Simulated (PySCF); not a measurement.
**GaPH3Cl3: single-point calculation**

- system: GaPH3Cl3, multiplicity 3, SMILES [PH3+][Ga-]([Cl])([Cl])[Cl]
- method: M06-L/cc-pVDZ, UKS (PySCF 2.14.0)

The run did not end well. The geometry is that of the parent species in another charge or spin state. The geometry comes from this level: PBE0-D4/def2-TZVP.

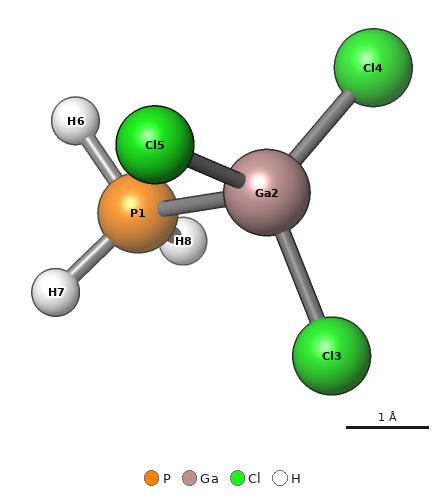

*The input geometry (ball-and-stick view, seen at a tilt; atoms are numbered from 1 in the order of the input). Sticks mark near contacts.*

Bond lengths as drawn: Cl–Ga 2.15 Å, Ga–P 2.49 Å and H–P 1.41 Å.

**Input (run.py)**
```python
from pyscf import gto, dft

mol = gto.M(
    atom=[
    ('P', (-1.022900, -0.126700, 0.469800)),
    ('Ga', (1.222800, 0.133700, -0.565700)),
    ('Cl', (2.062900, -1.803600, -0.144000)),
    ('Cl', (0.659500, 0.530100, -2.605600)),
    ('Cl', (1.978300, 1.794200, 0.577800)),
    ('H', (-1.882300, 0.986400, 0.432900)),
    ('H', (-1.065100, -0.446800, 1.839000)),
    ('H', (-1.861100, -1.124400, -0.060100)),
],
    verbose=3,
    charge=0,
    max_memory=1860,
    spin=2,
    basis='cc-pvdz',
)

mf = dft.UKS(mol)
mf.xc = 'm06-l'
mf.conv_tol = 1e-10
mf.grids.level = 5
mf.kernel()
if not mf.converged:
    mf = mf.newton().run(mf.mo_coeff, mf.mo_occ)

e_tot = mf.e_tot
print('Final energy', e_tot)
```

Run on 1 thread of Intel Xeon @ 2.90GHz (Ice Lake), 192 GiB of memory available, shared host.

Launched with:
```bash
OMP_NUM_THREADS=1 python run.py
```

**The program's output**
```
WARN: HOMO -0.0748350230327381 >= LUMO -0.317286118914831

WARN: HOMO -0.167435431889643 >= LUMO -0.186845500195124

WARN: HOMO -0.0655679885232435 >= LUMO -0.260475498458187

WARN: HOMO -0.0742162096465941 >= LUMO -0.260369710937672

WARN: HOMO -0.0635355773431616 >= LUMO -0.277329043424945

WARN: HOMO -0.0554542353581393 >= LUMO -0.279862516178413

WARN: HOMO -0.0576949292807094 >= LUMO -0.27120930252472

WARN: HOMO -0.0566079807908166 >= LUMO -0.272792400208095

WARN: HOMO -0.0549884142783825 >= LUMO -0.274464340743323

WARN: HOMO -0.0533895046817507 >= LUMO -0.275290860130433

WARN: HOMO -0.0548826837322114 >= LUMO -0.278264832117748

WARN: HOMO -0.0554938827664513 >= LUMO -0.279662557586381

WARN: HOMO -0.0559100945304376 >= LUMO -0.279886015005577

WARN: HOMO -0.055814665510908 >= LUMO -0.279525742968207

WARN: HOMO -0.0555867353229198 >= LUMO -0.280072199143872

WARN: HOMO -0.055057209481812 >= LUMO -0.279878103567773

WARN: HOMO -0.0548607820510583 >= LUMO -0.278969190342197

WARN: HOMO -0.0558987890116986 >= LUMO -0.28029381810106

WARN: HOMO -0.0560300402698584 >= LUMO -0.279617033719909

WARN: HOMO -0.0553692125281993 >= LUMO -0.279558764745584

WARN: HOMO -0.0559842524281309 >= LUMO -0.280100113934075

WARN: HOMO -0.0556936475661751 >= LUMO -0.280110189722571

WARN: HOMO -0.0554241023857909 >= LUMO -0.279910995714617

WARN: HOMO -0.0555182726588326 >= LUMO -0.279951902298804

WARN: HOMO -0.0557069284734633 >= LUMO -0.280008710605946

WARN: HOMO -0.0560320116361277 >= LUMO -0.280245421147912

WARN: HOMO -0.0557670466995659 >= LUMO -0.280153609545705

WARN: HOMO -0.055833935240083 >= LUMO -0.28016176989961

WARN: HOMO -0.0562540771224174 >= LUMO -0.279333747200497

WARN: HOMO -0.0558045548181867 >= LUMO -0.279677449928437

WARN: HOMO -0.0561637562832216 >= LUMO -0.28008307491965

WARN: HOMO -0.0560433998393139 >= LUMO -0.279975786834393
```

**What the run reported**

| quantity | value |
| --- | --- |
| outcome | stopped at the time limit |
| basis functions | 114 |
| wall time | 4.5 min |
| peak memory | 0.69 GiB |

**What went wrong**

The run was cut off by its time limit, so the output is incomplete.
